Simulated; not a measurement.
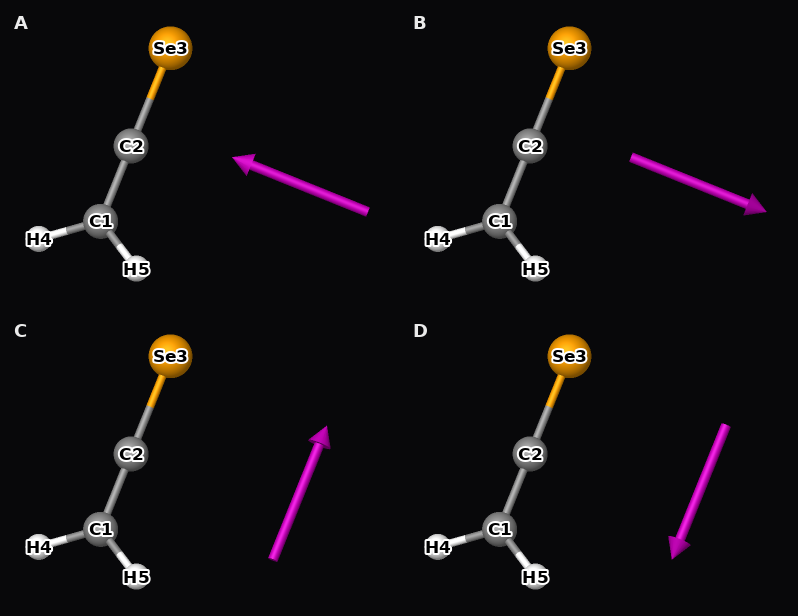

The same molecule four times, each with an arrow. The computed structure is the end point of a PBE-D4/def2-SVP optimisation. No frequency run is at hand to confirm it as a minimum. Method: RKS PBE-D4/def2-SVP.

Which arrow points along the dipole moment, from the negative to the positive end?

Answer. D. The dipole moment is 0.83 D; it points from the side of Se3 to the side of H4, H5 (the outermost atoms at the two ends).

The run behind this (5 atoms in its input) needed 4.9 s on 2 threads of Arm Neoverse V2. The host was shared, so the time is rough. The program was a development build.
